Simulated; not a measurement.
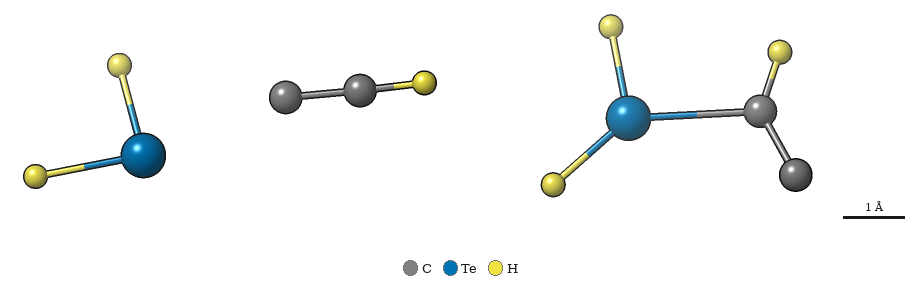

Two geometries of C₂H₃Te (charge −1), drawn at one scale. One is the start of a relaxation, the other its converged end. Style: ball-and-stick. Shown at a tilt.

All numbers below come from RKS PBE-D4/def2-SVPD. Settings: force threshold 0.03 eV/Å; at most 250 steps.

Which of the two is the end point?

The left one is the relaxed one. It is one of the separated reactants of a reaction. The atom that moves furthest after the best rigid fit is an H atom (1.87 Å). Largest moves by element: H 1.87 Å, C 1.66 Å, Te 0.77 Å. Near-neighbour distances that change, for instance: C–Te 2.210 → 3.768 Å, C–Te 3.030 → 2.562 Å, H–Te 1.690 → 1.832 Å, C–C 1.311 → 1.248 Å. Bonds break, among them: C–Te (2.21 → 3.77 Å). Among the angles between lasting bonds that change: C–C–H 135.7° → 178.3°, H–Te–H 121.2° → 85.3°. Over 25 accepted moves (28 points after the start) the energy falls by 59.9 kcal/mol. Largest force component: 3.7 eV/Å at the start, 0.0048 eV/Å at the end. The line search rejected the trial steps at points 8, 17, 20 of the run. The forces were under the threshold at step 25, but the run went on from there.

The run behind this (6 atoms in its input) took 37 s of wall time on 2 threads of Arm Neoverse V2. Command: `dft run in.yaml --threads 2 --pin off --events-out ev --progress --plain --max-ram 4352MiB`. The host was shared, so the time is rough. The program was a development build.
